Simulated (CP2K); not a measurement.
# C 1s spectrum of ethylamine

Ethylamine (C₂H₇N) as a free molecule: its C 1s excitations, computed by linear-response time-dependent DFT in CP2K (PBE with 45 % exact exchange, aug-cc-pVDZ basis) at a relaxed geometry; the core level is corrected by the GW2X method. Each line is drawn as a Gaussian of 0.4 eV full width. Dashed lines mark the ionisation thresholds.

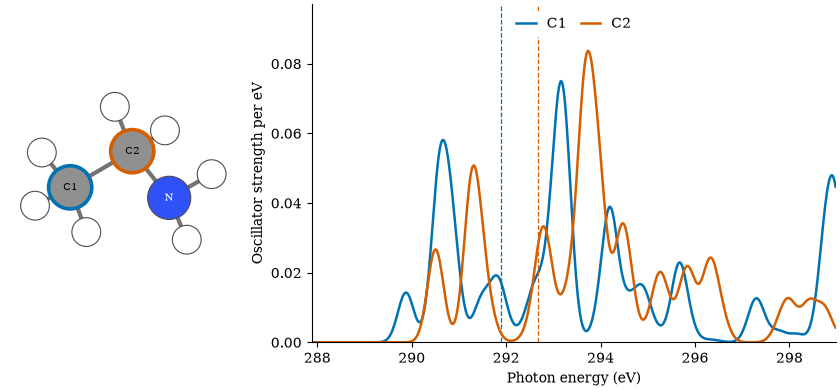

The first maxima lie at 289.9 eV, a weak one, for C1 (bonded to C and three H) and 290.5 eV for C2 (bonded to C, N and two H). The level of C2 is the deepest: its ionisation energy, 292.7 eV, exceeds that of C1 by 0.8 eV. C 1s lines computed in this way lie anywhere from about right to 2.5 eV too high, depending on the molecule; vibrations are left out. Lines above the threshold stand for a continuum and depend on the basis set.

The run (CP2K, core-level spectrum, PBEh(45%), all-electron, C2H7N, 10 atoms, basis aug-cc-pVDZ) took 16 s on 2 threads of Arm Neoverse V2, shared host.
